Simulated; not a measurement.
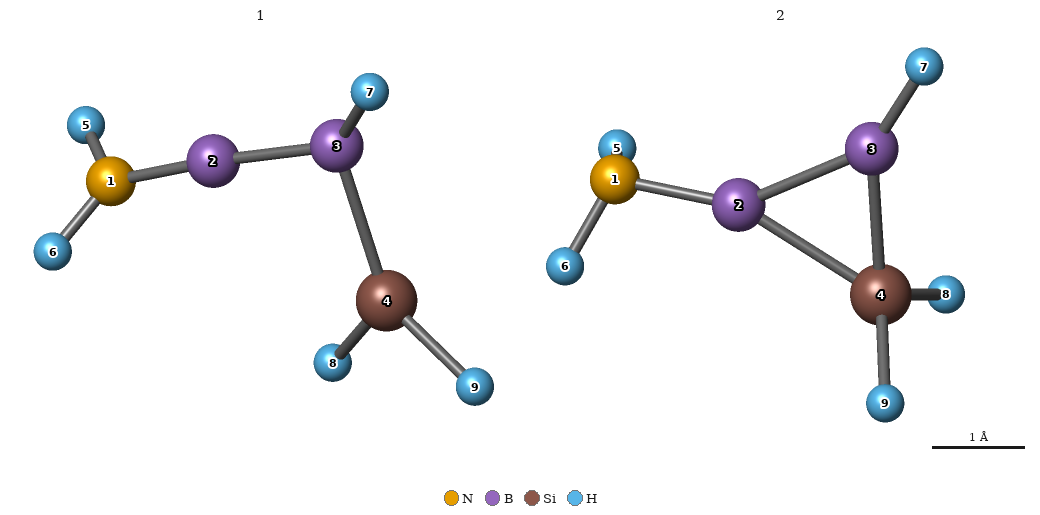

Two geometries of B2SiNH5, drawn at one scale. One is the start of a relaxation, the other its converged end. Style: ball-and-stick. Shown at a tilt.

These are results of RKS r2SCANh/def2-SVP, not measurements. Set-up: no spin polarisation; force threshold 0.015 eV/Å; at most 40 steps.

> Which one is relaxed?

Structure 1 is the relaxed one. The run was meant to prepare an end point of a later path (inversion) calculation, from a guessed geometry; whether the relaxed structure still is that end point isn't judged here. Over 17 accepted moves (20 points after the start) the energy falls by 307.9 kJ/mol. The largest force component goes from 5.3 to 0.012 eV/Å. The line search rejected the trial steps at points 8, 11, 15 of the run, counted from 0. The largest move after the best rigid fit is that of H8, 1.29 Å. By element the largest moves are H 1.29 Å, B 0.49 Å, N 0.37 Å, Si 0.33 Å. Some distances before and after: B2–Si4 1.845 → 2.447 Å, B2–B3 1.755 → 1.558 Å, B3–Si4 1.772 → 1.871 Å, N1–B2 1.462 → 1.369 Å. Bonds break: B2–Si4 (1.84 → 2.45 Å). Bond angles that change, for instance: B2–B3–Si4 63.1° → 90.6°, N1–B2–B3 147.3° → 174.4°, Si4–B3–H7 147.7° → 127.3°.

Time and hardware: the r2SCANh/def2-SVP relaxation behind this (9 atoms in its input) took 60 s of wall time on 2 threads of Arm Neoverse V1, with a peak memory of 0.18 GiB. The command was `dft run input.yaml --threads 2 --pin off --max-ram 3072MiB --backend cpu --events-out ev --progress --plain --runs-dir out`. The host was shared, and the program was a development build.
